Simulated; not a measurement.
# A two-dimensional sheet of GeSe₂ of the 1T type: a line through a two-coordinate scan

One line of a two-coordinate grid on a two-dimensional sheet of GeSe₂ of the 1T type (3 atoms in the cell): lattice constant a of the sheet (both vectors scaled alike) is varied, at thickness: height of Se2 above Se3, all heights scaled alike = 3.247 Å.

Method: DFT PBE+D3(BJ), scalar-relativistic, plane waves, PAW.

19 further runs of the same task are left out: 19 set aside as unsound or not needed. Runs told in other sessions of the task aren't counted.

### Step 1. The structure to begin with

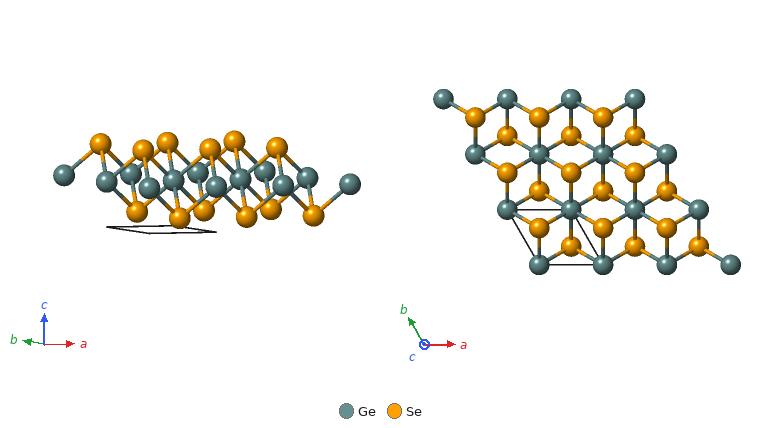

The starting structure, seen from the side (left, normal up) and from above (right) (germanium teal, selenium orange; 3×3 surface cells (two deep in side views), with atoms on the cell's edges repeated; the outline under the slab is one cell, and the vacuum is left out).

Structure file:

```cif
data_structure
_symmetry_space_group_name_H-M 'P 1'
_symmetry_Int_Tables_number 1
_cell_length_a 3.3020
_cell_length_b 3.3020
_cell_length_c 32.0000
_cell_angle_alpha 90.000
_cell_angle_beta 90.000
_cell_angle_gamma 120.000
_cell_volume 302.16
loop_
_atom_site_label
_atom_site_type_symbol
_atom_site_fract_x
_atom_site_fract_y
_atom_site_fract_z
_atom_site_occupancy
Ge1 Ge 0.00000 0.00000 0.50000 1
Se1 Se 0.33333 0.66667 0.55073 1
Se2 Se 0.66667 0.33333 0.44927 1
```

This is the geometry of the first run shown, built on a cell relaxed beforehand with the same method.

### Step 2. What is varied

Atoms count from 1 in the order of the input.

The lattice constant and the thickness of a sheet are varied, nothing relaxed.

First coordinate, lattice constant a of the sheet (both vectors scaled alike): 7 values from 3.302 to 3.876 Å. Second coordinate, thickness: height of Se2 above Se3, all heights scaled alike: 7 values from 2.720 to 3.352 Å.

Nothing else is relaxed. Points are written as (first, second).

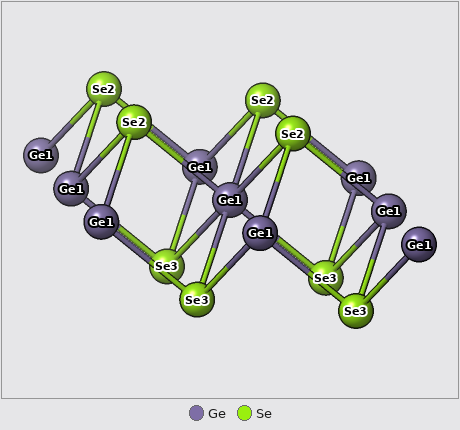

The geometry at (3.302 Å, 3.247 Å).

### Step 3. The run at (3.302 Å, 3.247 Å)

Along c the cell is not periodic, so the sheet has no images above or below.

Contents of input.yaml:

```yaml
crystal:
  lattice:
    - [3.302, 0.0, 0.0]
    - [-1.651, 2.8596158833, 0.0]
    - [0.0, 0.0, 32.0]
  atoms:
    - { symbol: Ge, position: [0.0, 0.0, 0.5] }
    - { symbol: Se, position: [0.3333333333, 0.6666666667, 0.550734375] }
    - { symbol: Se, position: [0.6666666667, 0.3333333333, 0.449265625] }
  periodic: [true, true, false]
basis:
  ecutwfc: 420
kpoints:
  mp_grid: { grid: [15, 15, 1] }
hamiltonian:
  xc: pbe
  pseudopotentials: { kind: paw, paw: { folder: soft_1 } }
  dispersion: d3bj
scf:
  occupations: { method: gaussian, width: 0.1 }
output:
  forces: true
  stress: true
  eigenvalues: true
```

Command:

```
dft run input.yaml --threads 1 --pin off --max-ram 3072MiB --backend cpu --events-out ev --progress --plain --runs-dir out
```

Output, shortened:

```text
Warning: RAYON_NUM_THREADS=1 ignored (pool sized by the plan → 1); use --threads N
[...]
Pseudopotentials: kind: paw
Pseudopotential: Ge, paw, valence charge 14, recommended cutoff 420 eV (normal), <dir>
Pseudopotential: Se, paw, valence charge 16, recommended cutoff 420 eV (normal), <dir>
Functional definition: PBE
[...]
Crystal: 3 atoms, lattice volume = 302.158 Å³
Basis set: ecut = 420 eV, 6011 PW (Γ), exchange–correlation on 48×48×432 points (8 copies of the dense FFT grid, shifted against one another)
Bands: 28, of which v1, the nominal top of the filled ones, is band 23 counted from 1 (22 counted from 0)
Symmetry: 12 space group operations
Space group: P-3m1 (ITA 164), of the structure as read, at distance tolerance 6.7e-5 Å
k-points: 27 of 225
[...]
SCF iter   1: F=—  HF=-15233.899344 eV  |F-HF|=—  |Δ(HF+E_count)|=         —  Δρ=1.38e-2  dr2=5.56e-1  ethr=1.20e-3  ⟨swp⟩=2.0  Hψ=6008  notcnv=0
[...]
SCF iter   8: F=-15233.775602 eV  HF=-15233.775602 eV  |F-HF|=1.28e-8  |Δ(HF+E_count)|=   1.18e-7  Δρ=1.08e-6  dr2=4.18e-9  ethr=2.17e-10  ⟨swp⟩=15.4  Hψ=4595  notcnv=0
[...]
SCF converged after 8 iterations
Free energy (F): -15233.775602 eV
[...]
E sigma→0 (E₀):  -15233.772117 eV
Entropy (-TS):   -0.006970 eV (-2.323 meV/atom)
Fermi energy:    -4.630130 eV
[...]
--- Forces (eV/Å), atoms counted from 1 ---
  atom   1  Ge    -0.00000000     0.00000000     0.00000000
  atom   2  Se    -0.00000000    -0.00000000    -0.17478625
  atom   3  Se     0.00000000     0.00000000     0.17478625
[...]
--- 2D stress c σ (N/m, compression-positive) ---
       10.649228      -0.000000       0.000000
       -0.000000      10.649228       0.000000
        0.000000       0.000000       0.000000
  P = ½ c Tr σ = 10.6492 N/m
--- Band table (eV; the first three rows and the last of 27) ---
[...]
  ° read free of the cell's end (the report's vacuum.weakly_bound_levels)
```

It took 26 s on 1 thread of Arm Neoverse N1, shared host; peak memory 0.56 GiB.

This gives work function 4.63 eV.

### Step 4. The run at (3.398 Å, 3.247 Å)

input.yaml, as its differences from that of step 3:

```diff
@@ -2,4 +2,4 @@
   lattice:
-    - [3.302, 0.0, 0.0]
-    - [-1.651, 2.8596158833, 0.0]
+    - [3.398, 0.0, 0.0]
+    - [-1.699, 2.9427543221, 0.0]
     - [0.0, 0.0, 32.0]
```

Command:

```
dft run input.yaml --threads 1 --pin off --max-ram 3072MiB --backend cpu --events-out ev --progress --plain --runs-dir out
```

Output, shortened:

```text
Warning: RAYON_NUM_THREADS=1 ignored (pool sized by the plan → 1); use --threads N
[...]
Pseudopotentials: kind: paw
Pseudopotential: Ge, paw, valence charge 14, recommended cutoff 420 eV (normal), <dir>
Pseudopotential: Se, paw, valence charge 16, recommended cutoff 420 eV (normal), <dir>
Functional definition: PBE
[...]
Crystal: 3 atoms, lattice volume = 319.983 Å³
Basis set: ecut = 420 eV, 6287 PW (Γ), exchange–correlation on 48×48×432 points (8 copies of the dense FFT grid, shifted against one another)
Bands: 28, of which v1, the nominal top of the filled ones, is band 23 counted from 1 (22 counted from 0)
Symmetry: 12 space group operations
Space group: P-3m1 (ITA 164), of the structure as read, at distance tolerance 6.8e-5 Å
k-points: 27 of 225
[...]
SCF iter   1: F=—  HF=-15234.166384 eV  |F-HF|=—  |Δ(HF+E_count)|=         —  Δρ=1.34e-2  dr2=5.09e-1  ethr=1.10e-3  ⟨swp⟩=1.9  Hψ=5770  notcnv=0
[...]
SCF iter   8: F=-15234.055425 eV  HF=-15234.055425 eV  |F-HF|=1.71e-8  |Δ(HF+E_count)|=   3.81e-8  Δρ=2.47e-6  dr2=3.24e-8  ethr=2.17e-10  ⟨swp⟩=15.0  Hψ=4413  notcnv=0
[...]
SCF converged after 8 iterations
Free energy (F): -15234.055425 eV
[...]
E sigma→0 (E₀):  -15234.051883 eV
Entropy (-TS):   -0.007083 eV (-2.361 meV/atom)
Fermi energy:    -4.906415 eV
[...]
--- Forces (eV/Å), atoms counted from 1 ---
  atom   1  Ge    -0.00000000     0.00000000     0.00000000
  atom   2  Se    -0.00000000     0.00000000    -0.52684302
  atom   3  Se     0.00000000    -0.00000000     0.52684302
[...]
--- 2D stress c σ (N/m, compression-positive) ---
        5.662203       0.000000       0.000000
       -0.000000       5.662203       0.000000
        0.000000       0.000000       0.000000
  P = ½ c Tr σ = 5.6622 N/m
--- Band table (eV; the first three rows and the last of 27) ---
[...]
  ° read free of the cell's end (the report's vacuum.weakly_bound_levels)
```

Wall time 24 s (1 thread of Arm Neoverse N1, shared host); peak memory 0.57 GiB.

Read from this run: work function 4.91 eV.

### Step 5. Point (3.493 Å, 3.247 Å)

input.yaml, as its differences from that of step 4:

```diff
@@ -2,4 +2,4 @@
   lattice:
-    - [3.398, 0.0, 0.0]
-    - [-1.699, 2.9427543221, 0.0]
+    - [3.493, 0.0, 0.0]
+    - [-1.7465, 3.0250267354, 0.0]
     - [0.0, 0.0, 32.0]
```

Command:

```
dft run input.yaml --threads 1 --pin off --max-ram 3072MiB --backend cpu --events-out ev --progress --plain --runs-dir out
```

Output, shortened:

```text
[...]
SCF converged after 8 iterations
Free energy (F): -15234.184144 eV
[...]
E sigma→0 (E₀):  -15234.180777 eV
Entropy (-TS):   -0.006734 eV (-2.245 meV/atom)
Fermi energy:    -5.148076 eV
[...]
--- Forces (eV/Å), atoms counted from 1 ---
  atom   1  Ge     0.00000000     0.00000000     0.00000000
  atom   2  Se    -0.00000000    -0.00000000    -0.77008759
  atom   3  Se     0.00000000     0.00000000     0.77008759
[...]
--- 2D stress c σ (N/m, compression-positive) ---
        1.797734      -0.000000       0.000000
       -0.000000       1.797734       0.000000
        0.000000       0.000000       0.000000
  P = ½ c Tr σ = 1.7977 N/m
--- Band table (eV; the first three rows and the last of 27) ---
[...]
  ° read free of the cell's end (the report's vacuum.weakly_bound_levels)
```

Wall time 28 s (1 thread of Arm Neoverse N1, shared host); peak memory 0.58 GiB.

This gives work function 5.15 eV.

### Step 6. Point (3.589 Å, 3.247 Å)

input.yaml, as its differences from that of step 5:

```diff
@@ -2,4 +2,4 @@
   lattice:
-    - [3.493, 0.0, 0.0]
-    - [-1.7465, 3.0250267354, 0.0]
+    - [3.589, 0.0, 0.0]
+    - [-1.7945, 3.1081651742, 0.0]
     - [0.0, 0.0, 32.0]
```

Command:

```
dft run input.yaml --threads 1 --pin off --max-ram 3072MiB --backend cpu --events-out ev --progress --plain --runs-dir out
```

Output, shortened:

```text
[...]
SCF converged after 8 iterations
Free energy (F): -15234.192784 eV
[...]
E sigma→0 (E₀):  -15234.189090 eV
Entropy (-TS):   -0.007388 eV (-2.463 meV/atom)
Fermi energy:    -5.369465 eV
[...]
--- Forces (eV/Å), atoms counted from 1 ---
  atom   1  Ge    -0.00000000     0.00000000     0.00000000
  atom   2  Se    -0.00000000     0.00000000    -0.95470758
  atom   3  Se     0.00000000    -0.00000000     0.95470758
[...]
--- 2D stress c σ (N/m, compression-positive) ---
       -1.172100       0.000000       0.000000
        0.000000      -1.172100       0.000000
        0.000000       0.000000       0.000000
  P = ½ c Tr σ = -1.1721 N/m
--- Band table (eV; the first three rows and the last of 27) ---
[...]
  ° read free of the cell's end (the report's vacuum.weakly_bound_levels)
```

Run time: 29 s. Hardware: 1 thread of Arm Neoverse N1, shared host; peak memory 0.59 GiB.

This gives work function 5.37 eV.

### Step 7. Point (3.685 Å, 3.247 Å)

input.yaml, as its differences from that of step 6:

```diff
@@ -2,4 +2,4 @@
   lattice:
-    - [3.589, 0.0, 0.0]
-    - [-1.7945, 3.1081651742, 0.0]
+    - [3.685, 0.0, 0.0]
+    - [-1.8425, 3.1913036129, 0.0]
     - [0.0, 0.0, 32.0]
```

Command:

```
dft run input.yaml --threads 1 --pin off --max-ram 3072MiB --backend cpu --events-out ev --progress --plain --runs-dir out
```

Output, shortened:

```text
[...]
SCF converged after 8 iterations
Free energy (F): -15234.104413 eV
[...]
E sigma→0 (E₀):  -15234.100400 eV
Entropy (-TS):   -0.008027 eV (-2.676 meV/atom)
Fermi energy:    -5.570268 eV
[...]
--- Forces (eV/Å), atoms counted from 1 ---
  atom   1  Ge     0.00000000     0.00000000     0.00000000
  atom   2  Se     0.00000000    -0.00000000    -1.09410578
  atom   3  Se     0.00000000     0.00000000     1.09410578
[...]
--- 2D stress c σ (N/m, compression-positive) ---
       -3.391558       0.000000       0.000000
        0.000000      -3.391558       0.000000
        0.000000       0.000000       0.000000
  P = ½ c Tr σ = -3.3916 N/m
--- Band table (eV; the first three rows and the last of 27) ---
[...]
  ° read free of the cell's end (the report's vacuum.weakly_bound_levels)
```

Run time: 30 s. Hardware: 1 thread of Arm Neoverse N1, shared host; peak memory 0.61 GiB.

Read from this run: work function 5.57 eV.

[end of part 1 of 2]
